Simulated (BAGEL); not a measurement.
# A workflow on B2H4F2 (SMILES [BH2-]1[F+][BH2-][F+]1)

Wanted: a single-point energy (HF/6-31G*), then the energy (NEVPT2(2,2)/6-31G*), then the energy (CASPT2(2,2)/6-31G*) of B2H4F2. 

The calculation is run with BAGEL 1.2.2.

1 further run of the same task is left out (set aside as unsound or not needed).

**1. The structure to begin with**

B2H4F2 has 8 atoms, charge 0, and is taken as a singlet. SMILES: `[BH2-]1[F+][BH2-][F+]1`. One bond was lengthened or shortened from a relaxed shape.

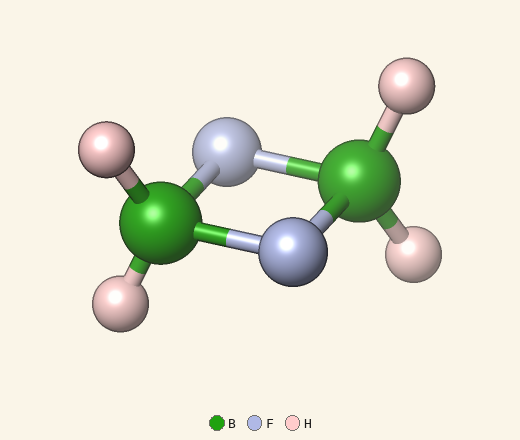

Viewed from a chosen angle; boron green, fluorine light blue, hydrogen pink.

**2. A single-point energy at HF/6-31G(d) (density fitting with svp-jkfit, spherical functions) (run 1)**

Input file input.json:

```json
{ "bagel": [

{
  "title": "molecule",
  "basis": "6-31gs.json",
  "df_basis": "svp-jkfit",
  "angstrom": false,
  "geometry": [
    { "atom": "B", "xyz": [ -1.19204680,  1.89247568, -0.38067966 ] },
    { "atom": "F", "xyz": [  0.93446201,  1.11523132,  1.44177222 ] },
    { "atom": "B", "xyz": [  0.65232590, -1.68761047,  0.72991238 ] },
    { "atom": "F", "xyz": [ -1.47323805, -0.91036611, -1.09367333 ] },
    { "atom": "H", "xyz": [ -0.33789059,  3.04520861, -2.11261365 ] },
    { "atom": "H", "xyz": [ -2.72158356,  2.47251766,  0.60849181 ] },
    { "atom": "H", "xyz": [  2.45172312, -2.37150235, -0.43321404 ] },
    { "atom": "H", "xyz": [ -0.20296414, -2.83958751,  2.46165741 ] }
  ]
},
{ "title": "hf" },
{ "title": "print", "file": "orbitals.molden", "orbitals": true }

]}
```

The basis set 6-31G* is read from a file made from the Basis Set Exchange's data (not shown).

Started as:

```
$ BAGEL_NUM_THREADS=1 BAGEL input.json > input.out
```

The log of the run:

```text
* using 1 threads per process

  ===============================================================
  ===============================================================

  *** Geometry ***

  { "atom" : "B", "xyz" : [     -1.192047,      1.892476,     -0.380680 ] },
  { "atom" : "F", "xyz" : [      0.934462,      1.115231,      1.441772 ] },
  { "atom" : "B", "xyz" : [      0.652326,     -1.687610,      0.729912 ] },
[... 4 lines of this table left out ...]
  { "atom" : "H", "xyz" : [     -0.202964,     -2.839588,      2.461657 ] },

  Number of auxiliary basis functions:      376

  Since a DF basis is specified, we compute 2- and 3-index integrals:
    o Being stored without compression. Storage requirement is 0.012 GB

  Number of basis functions:       64
  Number of electrons      :       32

    * METHOD: MOLECULE                             0.13

  *** RHF ***

  === Nuclear Repulsion ===
   119.2325884210

      * DIIS with orbital gradients will be used.

  === RHF iteration (6-31gs.json) ===
      0       -250.47508981          0.02102715           0.03
      1       -250.57281182          0.01217330           0.02
      2       -250.60728339          0.00175293           0.02
[... 7 lines of this table left out ...]
     10       -250.60854749          0.00000000           0.02
    * SCF iteration converged.

    * Permanent dipole moment:
           (    0.079043,    -0.039800,    -0.043693) a.u.

    * METHOD: HF                                   0.35

    * METHOD: PRINT                                0.01

  ===============================================================
```

It took 0.6 s on 1 thread of Arm Neoverse V1, shared host; peak memory 0.084 GiB.

**3. A single-point energy at NEVPT2(2,2)/6-31G(d) (density fitting with svp-jkfit, spherical functions) (run 2)**

Input file job.json:

```json
{ "bagel" : [

{
  "title" : "molecule",
  "basis" : "6-31gs.json",
  "df_basis" : "svp-jkfit",
  "angstrom" : "false",
  "geometry" : [
    { "atom" : "B", "xyz" : [ -1.19204680,  1.89247568, -0.38067966 ] },
    { "atom" : "F", "xyz" : [  0.93446201,  1.11523132,  1.44177222 ] },
    { "atom" : "B", "xyz" : [  0.65232590, -1.68761047,  0.72991238 ] },
    { "atom" : "F", "xyz" : [ -1.47323805, -0.91036611, -1.09367333 ] },
    { "atom" : "H", "xyz" : [ -0.33789059,  3.04520861, -2.11261365 ] },
    { "atom" : "H", "xyz" : [ -2.72158356,  2.47251766,  0.60849181 ] },
    { "atom" : "H", "xyz" : [  2.45172312, -2.37150235, -0.43321404 ] },
    { "atom" : "H", "xyz" : [ -0.20296414, -2.83958751,  2.46165741 ] }
  ]
},
{
  "title" : "hf",
  "charge" : 0
},
{
  "title" : "nevpt2",
  "nstate" : 1,
  "nact" : 2,
  "nclosed" : 15,
  "charge" : 0,
  "active" : [13, 24],
  "maxiter" : 200,
  "natocc" : "true",
  "ncore" : 4
},
{
  "title" : "print",
  "file" : "orbitals.molden",
  "orbitals" : "true"
}

]}
```

The basis set 6-31G* is read from a file made from the Basis Set Exchange's data (not shown).

Started as:

```
$ BAGEL_NUM_THREADS=1 BAGEL job.json > job.out
```

The log of the run:

```text
* using 1 threads per process

  ===============================================================
  ===============================================================

  *** Geometry ***

  { "atom" : "B", "xyz" : [     -1.192047,      1.892476,     -0.380680 ] },
  { "atom" : "F", "xyz" : [      0.934462,      1.115231,      1.441772 ] },
  { "atom" : "B", "xyz" : [      0.652326,     -1.687610,      0.729912 ] },
[... 4 lines of this table left out ...]
  { "atom" : "H", "xyz" : [     -0.202964,     -2.839588,      2.461657 ] },

[... 23 lines left out ...]
    * SCF iteration converged.
[... 1 line left out ...]
    * Permanent dipole moment:
[... 28 lines left out ...]
    * Second-order optimization converged. *
[... 9 lines left out ...]
     * ci vector, state   0, <S^2> = 0.0000
       2.     0.9978508493
       .2    -0.0655261967

  === DF-NEVPT2 calculation ===

    * 3-index integral transformation done
    * assembly done

      NEVPT2 correlation energy:   -0.4927061093      0.10

          (+0)     -0.4642845606
          (+0)'    -0.0038195707
          (+1)     -0.0041262682
          (+1)'    -0.0000000000
          (+2)     -0.0000514423
          (-1)     -0.0130753750
          (-1)'     0.0000000000
          (-2)     -0.0073488926

      NEVPT2 total energy:       -251.1116700390

    * METHOD: NEVPT2                               1.69

    * METHOD: PRINT                                0.01

  ===============================================================
```

Run time: 2.3 s. Hardware: 1 thread of Arm Neoverse V1, shared host; peak memory 0.14 GiB.

**4. The energy at CASPT2(2,2)/6-31G(d) (density fitting with svp-jkfit, spherical functions) (run 3)**

Input file input.json:

```json
{ "bagel" : [

{
  "title" : "molecule",
  "basis" : "6-31gs.json",
  "df_basis" : "svp-jkfit",
  "angstrom" : "false",
  "geometry" : [
    { "atom" : "B", "xyz" : [ -1.19204680,  1.89247568, -0.38067966 ] },
    { "atom" : "F", "xyz" : [  0.93446201,  1.11523132,  1.44177222 ] },
    { "atom" : "B", "xyz" : [  0.65232590, -1.68761047,  0.72991238 ] },
    { "atom" : "F", "xyz" : [ -1.47323805, -0.91036611, -1.09367333 ] },
    { "atom" : "H", "xyz" : [ -0.33789059,  3.04520861, -2.11261365 ] },
    { "atom" : "H", "xyz" : [ -2.72158356,  2.47251766,  0.60849181 ] },
    { "atom" : "H", "xyz" : [  2.45172312, -2.37150235, -0.43321404 ] },
    { "atom" : "H", "xyz" : [ -0.20296414, -2.83958751,  2.46165741 ] }
  ]
},
{
  "title" : "hf"
},
{
  "title" : "casscf",
  "nstate" : 1,
  "nact" : 2,
  "nclosed" : 15,
  "active" : [13, 24],
  "maxiter" : 200,
  "natocc" : "true"
},
{
  "title" : "print",
  "file" : "orbitals.molden",
  "orbitals" : "true"
},
{
  "title" : "smith",
  "method" : "caspt2",
  "ms" : "true",
  "xms" : "true",
  "sssr" : "true",
  "shift" : 0.2,
  "shift_imag" : "true",
  "ncore" : 4
}

]}
```

The basis set 6-31G* is read from a file made from the Basis Set Exchange's data (not shown).

Started as:

```
$ BAGEL_NUM_THREADS=1 BAGEL input.json > input.out
```

The log of the run:

```text
* using 1 threads per process

  ===============================================================
  ===============================================================

  *** Geometry ***

  { "atom" : "B", "xyz" : [     -1.192047,      1.892476,     -0.380680 ] },
  { "atom" : "F", "xyz" : [      0.934462,      1.115231,      1.441772 ] },
  { "atom" : "B", "xyz" : [      0.652326,     -1.687610,      0.729912 ] },
[... 4 lines of this table left out ...]
  { "atom" : "H", "xyz" : [     -0.202964,     -2.839588,      2.461657 ] },

[... 25 lines left out ...]
    * Permanent dipole moment:
[... 37 lines left out ...]
     * ci vector, state   0, <S^2> = 0.0000
[... 21 lines left out ...]
       #      aibj      arbs      arbi      airj      risj      airs      arst      rist         Etot      error   time
[... 9 lines left out ...]
      ------------------------------------------------------------------------------------------------------------------

    * CASPT2 energy : state  0     -251.1161020971
        w/o shift correction       -251.1145583915
        reference weight              0.8856654632

    * METHOD: SMITH                                0.44

  ===============================================================
```

Run time: 2.6 s. Hardware: 1 thread of Arm Neoverse V1, shared host; peak memory 0.14 GiB.

**5. Results**

| quantity | value |
| --- | --- |
| run 1, HF/6-31G*: total energy | -250.60855 Eh |
| run 1, HF/6-31G*: dipole moment | 0.25 D |
| run 1, HF/6-31G*: HOMO energy | -13.13 eV |
| run 1, HF/6-31G*: LUMO energy | 4.89 eV |
| run 1, HF/6-31G*: HOMO–LUMO gap | 18.02 eV |
| run 2, NEVPT2(2,2)/6-31G*: total energy | -251.11167 Eh |
| run 3, CASPT2(2,2)/6-31G*: total energy | -251.11610 Eh |
